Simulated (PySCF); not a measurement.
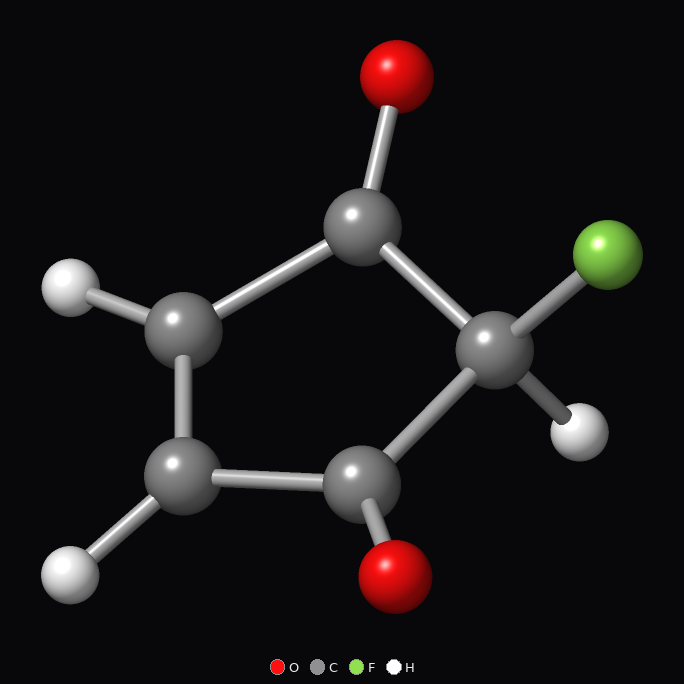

Simulated data, not a measurement (program: PySCF).

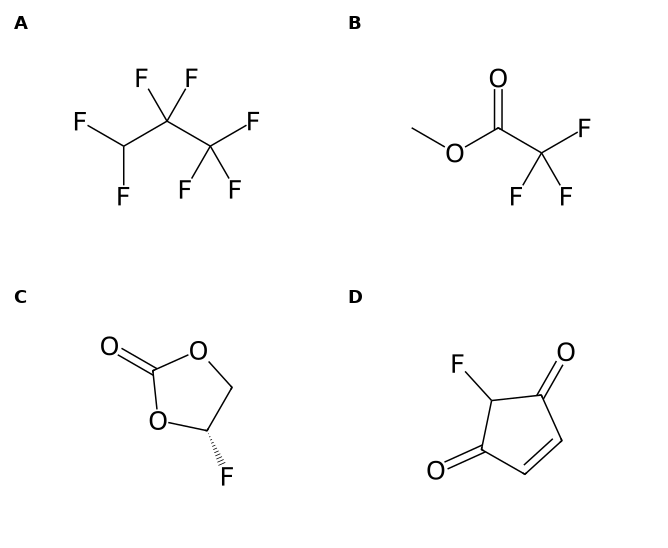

The first picture shows one of the molecules drawn in the second. Which?

Answer. D, `O=C1C=CC(=O)C1F`.

Timing: 4 timed runs behind this (inputs of 10 to 11 atoms) needed 32 to 57 s of wall time each, on one thread (processor not recorded).
